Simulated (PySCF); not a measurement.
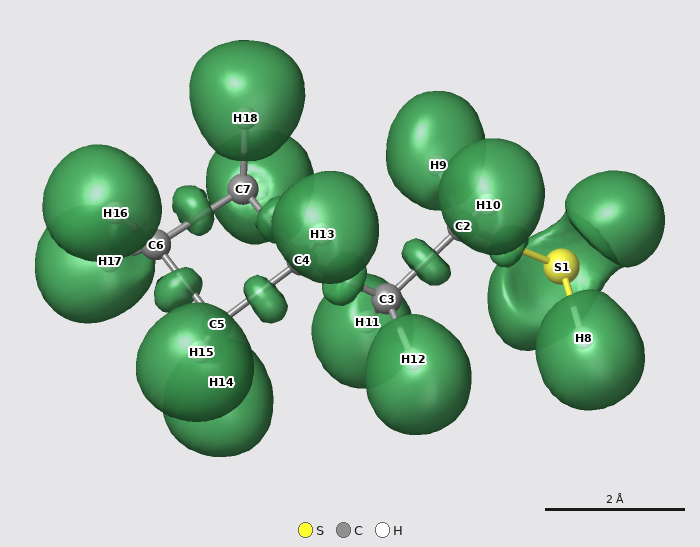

Figure. C$_{6}$H$_{12}$S (SMILES SCCC1CCC1). Isosurface of the ELF at 0.85 (green), seen at a tilt. Only the valence region is drawn (cores and ρ < 0.01 e/Å³ removed).

Geometry: GFN2-xTB.

Theory: PBE0/pcSseg-1, SCF density, in a chloroform solvent model, non-relativistic in PySCF.

Input

```
{"job": {"xc": "PBE0", "basis": "pcSseg-1", "solvent": "chloroform", "kind": "nmr", "pop": true}, "charge": 0, "multiplicity": 1}
S     -3.691649    -0.206421    -0.374810
C     -2.031616    -0.374816     0.369490
C     -0.993226     0.486891    -0.329942
C      0.398031     0.233549     0.232903
C      1.562431     0.963174    -0.462588
C      2.334691    -0.362658    -0.530861
C      1.059280    -1.112221    -0.117686
H     -3.818261     1.099319    -0.146632
H     -1.789187    -1.432247     0.268894
H     -2.110191    -0.129043     1.428844
H     -1.002779     0.264228    -1.399405
H     -1.246909     1.543801    -0.205104
H      0.393200     0.413763     1.310347
H      1.285944     1.342198    -1.444551
H      2.031861     1.764077     0.104539
H      3.124134    -0.429987     0.214550
H      2.746390    -0.623728    -1.503181
H      1.164736    -1.822475     0.699658
H      0.573318    -1.608153    -0.955861
```

Launched as:

```sh
OMP_NUM_THREADS=1 python ens_run.py task.json out
```

**Identify the bonds, lone pairs and shells in this picture.**

The surface consists of six regions between bonded C–C atoms (shared pairs), one region between bonded C–S atoms (shared pairs), twelve regions around hydrogen nuclei and one region wrapped around S (its lone pairs, merged into a ring or cap).

Values along some short contacts:
C–C (1.52 Å): the ELF peaks at about 0.95 between the atoms; a covalent bond. C–S (1.83 Å): the ELF peaks at about 0.90 between the atoms (a shared electron pair).

The PBE0/pcSseg-1 NMR shielding run behind this (19 atoms in its input) took 27 s of wall time on one thread of Arm Neoverse V2, with a peak memory of 0.99 GiB. The host was shared with other jobs.
